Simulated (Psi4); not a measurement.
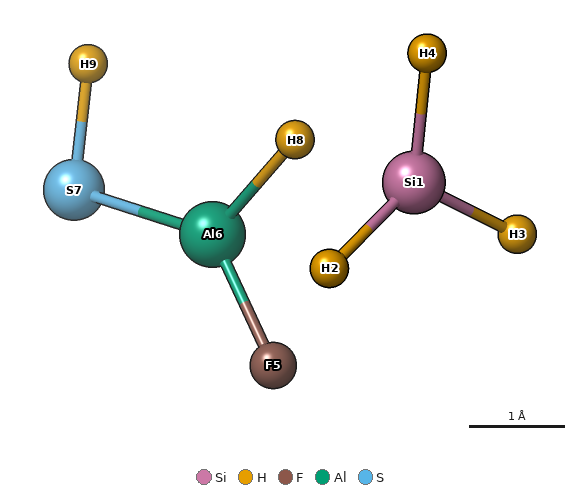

The structure as given in the input (ball-and-stick view, seen at a tilt; atoms are numbered from 1 in the order of the input). Sticks mark near contacts. Bond lengths as drawn: Al–F 1.64 Å, Al–H 1.63 Å, Al–S 2.15 Å, H–S 1.34 Å and H–Si 1.46 Å.

## AlSiH$_{5}$SF (charge +1): interaction calculation (part 1 of 3)

System: AlSiH$_{5}$SF, charge +1.
Method: PBE0/jun-cc-pVDZ, RKS, dispersion D3M(BJ) (Psi4 1.11).

The geometry comes from this level: GFN2-xTB.

What the program printed
```
Psi4 1.11 release

  //>>>>>>>>>>>>>>>>>>>>>>>>>>>>>>>>>>>//
  //   ManyBody Setup: N-Body Levels 2 //
  //<<<<<<<<<<<<<<<<<<<<<<<<<<<<<<<<<<<//

    Model chemistry "(auto)" (§A):          5
        Number of 1-body computations:      4 (nocp: 2, cp: 2, vmfc_compute: 0)
        Number of 2-body computations:      1 (nocp: 1, cp: 1, vmfc_compute: 0)

    -----------------------------------------------------------------------
                               Psi4 1.11 release

    h
    h
    h

    -----------------------------------------------------------------------

    Memory:     1.5 GiB
    Threads:    1
                ecpint, einsums, f̶o̶r̶t̶e̶, gauxc, gcp, g̶d̶m̶a̶, geometric, g̶p̶u̶_̶d̶f̶c̶c̶,
                i̶n̶t̶e̶g̶r̶a̶t̶o̶r̶x̶x̶, i̶p̶i̶, libefp, m̶d̶i̶, m̶p̶2̶d̶, m̶r̶c̶c̶, ooo,
                o̶p̶e̶n̶f̶e̶r̶m̶i̶o̶n̶p̶s̶i̶4̶, pcmsolver, p̶s̶i̶4̶f̶o̶c̶k̶c̶i̶, p̶s̶i̶x̶a̶s̶,
                p̶y̶e̶i̶n̶s̶u̶m̶s̶, r̶e̶s̶p̶, s̶i̶m̶i̶n̶t̶, s̶n̶s̶m̶p̶2̶,
                v̶2̶r̶d̶m̶_̶c̶a̶s̶s̶c̶f̶

   => Loading Basis Set <=

    Name: JUN-CC-PVDZ
    Role: ORBITAL
    Keyword: BASIS

   => PBE0-D3M(BJ): Empirical Dispersion <=

        s6 =       1.000000
        s8 =       0.528823
        a1 =       0.007912
        a2 =       6.162326

         ---------------------------------------------------------
                                   SCF
                              RKS Reference
                        1 Threads,   1525 MiB Core
         ---------------------------------------------------------

  ==> Geometry <==

    Molecular point group: c1
    Full point group: C1

    Geometry (in Bohr), charge = 1, multiplicity = 1:

       Center              X                  Y                   Z               Mass
    ------------   -----------------  -----------------  -----------------  -----------------
         SI           0.324692742876     0.965102029533    -3.546751375827    27.976926534650
         H            3.051340774777     0.967747646108    -3.124662148445     1.007825032230
         H           -0.922432013620    -1.330102630665    -4.435073832882     1.007825032230
         H           -0.886489422713     3.387428566189    -4.076309327964     1.007825032230

  Running in c1 symmetry.

  Rotational constants: A =      2.75135  B =      0.13645  C =      0.13611 [cm^-1]
  Rotational constants: A =  82483.54581  B =   4090.58812  C =   4080.54574 [MHz]
  Nuclear repulsion =   15.854334811162179

  Charge       = 1
  Multiplicity = 1
  Electrons    = 16
  Nalpha       = 8
  Nbeta        = 8

  ==> Algorithm <==

  SCF Algorithm Type is DF.
  DIIS enabled.
  MOM disabled.
  Fractional occupation disabled.
  Guess Type is SAD.
  Energy threshold   = 1.00e-06
  Density threshold  = 1.00e-06
  Integral threshold = 1.00e-10

  ==> Primary Basis <==

  Basis Set: JUN-CC-PVDZ
    Blend: JUN-CC-PVDZ
    Number of shells: 19
    Number of basis functions: 37
    Number of Cartesian functions: 38
    Spherical Harmonics?: true
    Max angular momentum: 2

  ==> DFT Potential <==

   => LibXC <=

    Version 7.1.2

   => Composite Functional: PBE0-D3MBJ2B <=

    PBE0-d3mbj2b Hyb-GGA Exchange-Correlation Functional

    Deriv               =              1
    GGA                 =           TRUE
    Meta                =          FALSE

    Exchange Hybrid     =           TRUE
    MP2 Hybrid          =          FALSE

   => Exchange Functionals <=

    0.7500   Perdew, Burke & Ernzerhof

   => Exact (HF) Exchange <=

    0.2500               HF

   => Correlation Functionals <=

    1.0000   Perdew, Burke & Ernzerhof

   => LibXC Density Thresholds  <==

    XC_HYB_GGA_XC_PBEH:  1.00E-15

   => Molecular Quadrature <=

    Radial Scheme          =       TREUTLER
    Pruning Scheme         =           NONE
    Nuclear Scheme         =       TREUTLER

    Blocking Scheme        =         OCTREE
    BS radius alpha        =              1
    Pruning alpha          =              1
    Radial Points          =             75
    Spherical Points       =            302
    Total Points           =          88541
    Total Blocks           =            726
    Max Points             =            256
    Max Functions          =             37
    Weights Tolerance      =       1.00E-15

   => Loading Basis Set <=

    Name: (JUN-CC-PVDZ AUX)
    Role: JKFIT
    Keyword: DF_BASIS_SCF

  ==> Integral Setup <==

  DFHelper Memory: AOs need 0.002 GiB; user supplied 1.023 GiB.
  SCF_SUBTYPE=INCORE selected. In-core MEM_DF algorithm will be used.
  Using in-core AOs.

  ==> MemDFJK: Density-Fitted J/K Matrices <==

    J tasked:                   Yes
    K tasked:                   Yes
    wK tasked:                   No
    Memory [MiB]:              1047
    Algorithm:                 Core
    Schwarz Cutoff:           1E-10
    Mask sparsity (%):       0.0000
    Fitting Condition:        1E-10

   => Auxiliary Basis Set <=

  Basis Set: (JUN-CC-PVDZ AUX)
    Blend: JUN-CC-PVDZ-JKFIT
    Number of shells: 66
    Number of basis functions: 190
    Number of Cartesian functions: 215
    Spherical Harmonics?: true
    Max angular momentum: 3

  Cached 100.0% of DFT collocation blocks in 0.094 [GiB].

  Minimum eigenvalue in the overlap matrix is 2.2410185534E-02.
  Reciprocal condition number of the overlap matrix is 5.2915847296E-03.
    Using symmetric orthogonalization.

  ==> Pre-Iterations <==

  SCF Guess: Superposition of Atomic Densities via on-the-fly atomic UHF (no occupation information).

   -------------------------
    Irrep   Nso     Nmo
   -------------------------
     A         37      37
   -------------------------
    Total      37      37
   -------------------------

  ==> Iterations <==

                           Total Energy        Delta E     RMS |[F,P]|

   @DF-RKS iter SAD:  -290.74179971715455   -2.90742e+02   0.00000e+00
   @DF-RKS iter   1:  -290.78908124371787   -4.72815e-02   2.00738e-03 ADIIS/DIIS
   @DF-RKS iter   2:  -290.79266100071800   -3.57976e-03   6.49516e-04 ADIIS/DIIS
   @DF-RKS iter   3:  -290.79317276630286   -5.11766e-04   1.42646e-04 SOKS, nmicro=4
   @DF-RKS iter   4:  -290.79319623695437   -2.34707e-05   4.02297e-07 SOKS, nmicro=5
   @DF-RKS iter   5:  -290.79319623710336   -1.48987e-10   5.08234e-10 SOKS, nmicro=conv
  Energy and wave function converged.

  ==> Post-Iterations <==

   Electrons on quadrature grid:
      Ntotal   =   16.0000009137 ; deviation = 9.137e-07

    Orbital Energies [Eh]
    ---------------------

    Doubly Occupied:

       1A    -66.611766     2A     -5.678929     3A     -4.020185
       4A     -4.008233     5A     -4.008172     6A     -0.836486
       7A     -0.651710     8A     -0.648871

    Virtual:

       9A     -0.384907    10A     -0.206277    11A     -0.181002
      12A     -0.176768    13A     -0.137406    14A     -0.103446
      15A     -0.103009    16A     -0.091183    17A      0.061614
      18A      0.062764    19A      0.132022    20A      0.132875
      21A      0.164242    22A      0.174714    23A      0.224264
      24A      0.226849    25A      0.259921    26A      0.430008
      27A      0.604467    28A      0.615527    29A      0.955634
      30A      1.134731    31A      1.173853    32A      1.181388
      33A      1.364247    34A      1.378216    35A      1.575713
      36A      1.792250    37A      1.792714

    Final Occupation by Irrep:
              A
    DOCC [     8 ]
    NA   [     8 ]
    NB   [     8 ]

  @DF-RKS Final Energy:  -290.79319623710336

   => Energetics <=

    Nuclear Repulsion Energy =             15.8543348111621789
    One-Electron Energy =                -428.8052838196739458
    Two-Electron Energy =                 138.4672900356607670
    DFT Exchange-Correlation Energy =     -16.3075260631546435
    Empirical Dispersion Energy =          -0.0020112010977522
    VV10 Nonlocal Energy =                  0.0000000000000000
    Total Energy =                       -290.7931962371033592

Computation Completed

Properties will be evaluated at   0.000000,   0.000000,   0.000000 [a0]

Properties computed using the SCF density matrix

 Multipole Moments:

 ------------------------------------------------------------------------------------
     Multipole            Electronic (a.u.)      Nuclear  (a.u.)        Total (a.u.)
 ------------------------------------------------------------------------------------

 L = 1.  Multiply by 2.5417464519 to convert [e a0] to [Debye]
 Dipole X            :         -5.4924633            5.7881177            0.2956544
 Dipole Y            :        -15.5882767           16.5365020            0.9482253
 Dipole Z            :         57.8543362          -61.2905646           -3.4362284
 Magnitude           :                                                    3.5768992

 ------------------------------------------------------------------------------------

	total time  =          2 seconds =       0.03 minutes

    Psi4 run time: 0:00:02.55

    -----------------------------------------------------------------------
                               Psi4 1.11 release

    h
    h
    h

    -----------------------------------------------------------------------

    Memory:     1.5 GiB
    Threads:    1
                ecpint, einsums, f̶o̶r̶t̶e̶, gauxc, gcp, g̶d̶m̶a̶, geometric, g̶p̶u̶_̶d̶f̶c̶c̶,
                i̶n̶t̶e̶g̶r̶a̶t̶o̶r̶x̶x̶, i̶p̶i̶, libefp, m̶d̶i̶, m̶p̶2̶d̶, m̶r̶c̶c̶, ooo,
                o̶p̶e̶n̶f̶e̶r̶m̶i̶o̶n̶p̶s̶i̶4̶, pcmsolver, p̶s̶i̶4̶f̶o̶c̶k̶c̶i̶, p̶s̶i̶x̶a̶s̶,
                p̶y̶e̶i̶n̶s̶u̶m̶s̶, r̶e̶s̶p̶, s̶i̶m̶i̶n̶t̶, s̶n̶s̶m̶p̶2̶,
                v̶2̶r̶d̶m̶_̶c̶a̶s̶s̶c̶f̶

  ==> Geometry <==

    Molecular point group: c1
    Full point group: C1

    Geometry (in Bohr), charge = 0, multiplicity = 1:

       Center              X                  Y                   Z               Mass
    ------------   -----------------  -----------------  -----------------  -----------------
         F            1.975387410725    -2.906927904269     0.398864493300    18.998403162730
         AL           0.208380099854    -1.203661055610     2.292974783369    26.981538530000
         S           -0.690732693377    -1.278966641710     6.255749365716    31.972071174400
         H           -0.746555203123     0.737843565685     0.097661046164     1.007825032230
         H           -2.313553900876     0.661517527478     6.137528099307     1.007825032230

  Running in c1 symmetry.

  Rotational constants: A =      0.24282  B =      0.03920  C =      0.03376 [cm^-1]
  Rotational constants: A =   7279.49543  B =   1175.18701  C =   1011.97913 [MHz]
  Nuclear repulsion =  129.495790890650426

  Charge       = 0
  Multiplicity = 1
  Electrons    = 40
  Nalpha       = 20
  Nbeta        = 20

  ==> Primary Basis <==

  Basis Set: JUN-CC-PVDZ
    Blend: JUN-CC-PVDZ
    Number of shells: 34
    Number of basis functions: 72
    Number of Cartesian functions: 75
    Spherical Harmonics?: true
    Max angular momentum: 2

   => Molecular Quadrature <=

    Radial Scheme          =       TREUTLER
    Pruning Scheme         =           NONE
    Nuclear Scheme         =       TREUTLER

    Blocking Scheme        =         OCTREE
    BS radius alpha        =              1
    Pruning alpha          =              1
    Radial Points          =             75
    Spherical Points       =            302
    Total Points           =         110887
    Total Blocks           =            912
    Max Points             =            256
    Max Functions          =             72
    Weights Tolerance      =       1.00E-15

  ==> Integral Setup <==

  DFHelper Memory: AOs need 0.016 GiB; user supplied 0.915 GiB.
  SCF_SUBTYPE=INCORE selected. In-core MEM_DF algorithm will be used.
  Using in-core AOs.

  ==> MemDFJK: Density-Fitted J/K Matrices <==

    J tasked:                   Yes
    K tasked:                   Yes
    wK tasked:                   No
    Memory [MiB]:               936
    Algorithm:                 Core
    Schwarz Cutoff:           1E-10
    Mask sparsity (%):       1.2346
    Fitting Condition:        1E-10

   => Auxiliary Basis Set <=

  Basis Set: (JUN-CC-PVDZ AUX)
    Blend: JUN-CC-PVDZ-JKFIT
    Number of shells: 123
    Number of basis functions: 367
    Number of Cartesian functions: 421
    Spherical Harmonics?: true
    Max angular momentum: 3

  Cached 100.0% of DFT collocation blocks in 0.203 [GiB].

  Minimum eigenvalue in the overlap matrix is 3.7610907492E-03.
  Reciprocal condition number of the overlap matrix is 7.0077472233E-04.
    Using symmetric orthogonalization.

  ==> Pre-Iterations <==

  SCF Guess: Superposition of Atomic Densities via on-the-fly atomic UHF (no occupation information).

   -------------------------
    Irrep   Nso     Nmo
   -------------------------
     A         72      72
   -------------------------
    Total      72      72
   -------------------------

  ==> Iterations <==

                           Total Energy        Delta E     RMS |[F,P]|

   @DF-RKS iter SAD:  -740.88316957307745   -7.40883e+02   0.00000e+00
   @DF-RKS iter   1:  -741.29580248204229   -4.12633e-01   7.68586e-03 ADIIS/DIIS
   @DF-RKS iter   2:  -741.13295575733264    1.62847e-01   1.26740e-02 ADIIS/DIIS
   @DF-RKS iter   3:  -741.41964037167054   -2.86685e-01   1.30088e-03 ADIIS/DIIS
   @DF-RKS iter   4:  -741.42408792464573   -4.44755e-03   3.09054e-04 SOKS, nmicro=5
   @DF-RKS iter   5:  -741.42440338595156   -3.15461e-04   2.09799e-06 SOKS, nmicro=5
   @DF-RKS iter   6:  -741.42440341628344   -3.03319e-08   4.11094e-08 SOKS, nmicro=conv
  Energy and wave function converged.

  ==> Post-Iterations <==

   Electrons on quadrature grid:
      Ntotal   =   39.9999772411 ; deviation = -2.276e-05

    Final Occupation by Irrep:
              A
    DOCC [    20 ]
    NA   [    20 ]
    NB   [    20 ]

  @DF-RKS Final Energy:  -741.42440341628344

   => Energetics <=

    Nuclear Repulsion Energy =            129.4957908906504258
    One-Electron Energy =               -1285.6223089265545241
    Two-Electron Energy =                 456.4689845850411416
    DFT Exchange-Correlation Energy =     -41.7597630049046842
    Empirical Dispersion Energy =          -0.0071069605157864
    VV10 Nonlocal Energy =                  0.0000000000000000
    Total Energy =                       -741.4244034162834396

Computation Completed

Properties will be evaluated at   0.000000,   0.000000,   0.000000 [a0]

Properties computed using the SCF density matrix

 Multipole Moments:

 ------------------------------------------------------------------------------------
     Multipole            Electronic (a.u.)      Nuclear  (a.u.)        Total (a.u.)
 ------------------------------------------------------------------------------------

 L = 1.  Multiply by 2.5417464519 to convert [e a0] to [Debye]
 Dipole X            :         -6.8827946            6.3755958           -0.5071988
 Dipole Y            :         61.3073564          -60.8740500            0.4333063
 Dipole Z            :       -139.0924421          139.7256316            0.6331895
 Magnitude           :                                                    0.9197467

 ------------------------------------------------------------------------------------

	total time  =          5 seconds =       0.08 minutes

    Psi4 run time: 0:00:05.02

    -----------------------------------------------------------------------
                               Psi4 1.11 release

    h
    h
    h

    -----------------------------------------------------------------------

    Memory:     1.5 GiB
    Threads:    1
                ecpint, einsums, f̶o̶r̶t̶e̶, gauxc, gcp, g̶d̶m̶a̶, geometric, g̶p̶u̶_̶d̶f̶c̶c̶,
                i̶n̶t̶e̶g̶r̶a̶t̶o̶r̶x̶x̶, i̶p̶i̶, libefp, m̶d̶i̶, m̶p̶2̶d̶, m̶r̶c̶c̶, ooo,
                o̶p̶e̶n̶f̶e̶r̶m̶i̶o̶n̶p̶s̶i̶4̶, pcmsolver, p̶s̶i̶4̶f̶o̶c̶k̶c̶i̶, p̶s̶i̶x̶a̶s̶,
                p̶y̶e̶i̶n̶s̶u̶m̶s̶, r̶e̶s̶p̶, s̶i̶m̶i̶n̶t̶, s̶n̶s̶m̶p̶2̶,
                v̶2̶r̶d̶m̶_̶c̶a̶s̶s̶c̶f̶

  ==> Geometry <==

    Molecular point group: c1
    Full point group: C1

    Geometry (in Bohr), charge = 1, multiplicity = 1:
```

Run time: the Psi4 run behind this (9 atoms in its input) took 52 s (wall time) on one thread of Intel Xeon 6975P-C (Granite Rapids). The command was `psi4 -n 1 input.in input.out`. The host was shared with other jobs.
